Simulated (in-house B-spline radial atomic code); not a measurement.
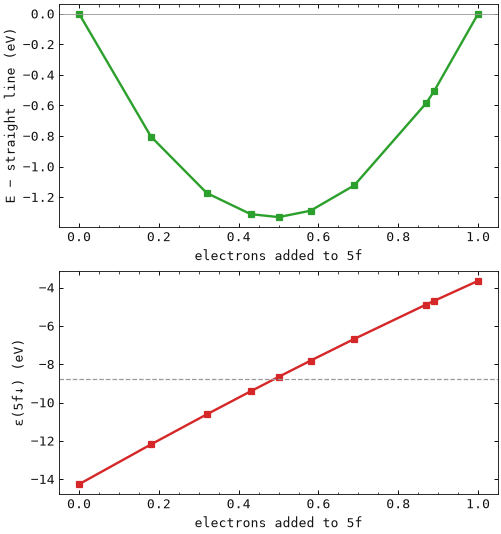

Level of theory: scalar-relativistic (spin-free one-electron X2C) wB97X, spin-polarised, spherical fractional occupations, Fermi nucleus, basis-set limit. Computed with an in-house B-spline radial code. The occupation of the 5f shell is varied from Es⁺ ([Rn] 5f10 7s2 (high spin)) to Es ([Rn] 5f11 7s2 (high spin)), with spherical fractional occupations. The plot shows the total energy less the straight line between the end points, and the eigenvalue of 5f↓ (the dashed line is minus the energy to take the whole electron out).

Describe the curve.

Answer. The curve is convex (below the straight line), with the largest deviation among the points computed, −1.33 eV, at 0.5. The end points differ by 8.76 eV, the energy to take the electron out. The eigenvalue, which is the slope of the energy (Janak's theorem), moves from −14.3 eV at 0 to −3.65 eV at 1; for a straight line it would stay constant, and a parabola would sag by an eighth of this change, scaled to a whole electron, 1.33 eV. Convexity is the mark of the delocalisation error, which puts fractional charges too low; for p, d and f shells the spherical spreading of the fraction adds to it. Exact exchange at spherical fractional occupations leaves self-interaction in partly filled shells, which adds to the curvature.

Timing: 10 timed runs behind this took 3.2 to 3.6 s of wall time each (median 3.6 s), on one thread (processor not recorded).
